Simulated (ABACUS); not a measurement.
System: IrRu, space group P4/mmm (No. 123) (cell built by us, not taken from a database).

Structure:
```xyz
2
Lattice="2.7577 0.0000 0.0000 0.0000 2.7577 0.0000 0.0000 0.0000 3.8997" Properties=species:S:1:pos:R:3 pbc="T T T"
Ru    0.0000    0.0000    0.0000
Ir    1.3788    1.3788    1.9499
```

Method: DFT in plane waves or numerical atomic orbitals with pseudopotentials, no spin polarisation; energies at scaled volumes of the given cell, shape and fractions fixed, counted from the fit's minimum, third-order Birch-Murnaghan fit (ABACUS 3.10.1). Level: PBE.

k mesh 7×7×5; occupations Fermi–Dirac; smearing width 0.05 eV; potentials PseudoDojo NC SR 0.4.1 PBE standard; wave cutoff 1143 eV; density cutoff 4572 eV; program settings basis pw.

What does the calculation give for the energy against volume? The volume takes the values 13.94, 14.53, 15.12, 15.72 Å³/atom.

A third-order Birch–Murnaghan fit gives V0 = 14.10 Å³/atom, B0 = 333 GPa and B′ = 5.1. The energy rises from 2 meV/atom at volume 13.94 Å³/atom to 154 meV/atom at 15.72 Å³/atom.

| volume (Å³/atom) | energy (meV/atom) |
| --- | --- |
| 13.94 | 2 |
| 14.53 | 13 |
| 15.12 | 67 |
| 15.72 | 154 |

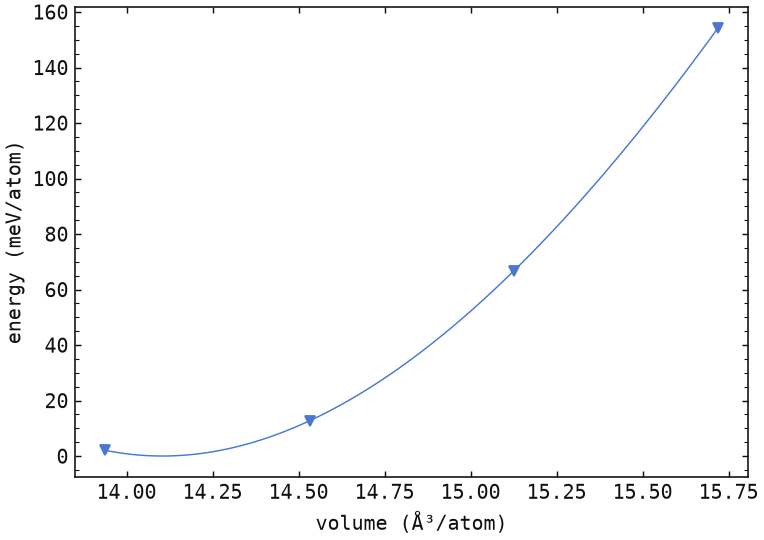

Note: shape and atomic fractions are frozen while scaling, which makes layered, chain and framework solids too stiff.

Time and hardware: 5 timed runs behind this (PBE equation of state; inputs of 2 atoms) took 2.6 to 13 s of wall time each (median 3 s), on 4 MPI ranks of Intel Xeon 6975P-C (Granite Rapids). Launch command: `OMP_NUM_THREADS=1 mpirun -np 4 abacus > log`. The hosts were shared, so the times are rough.
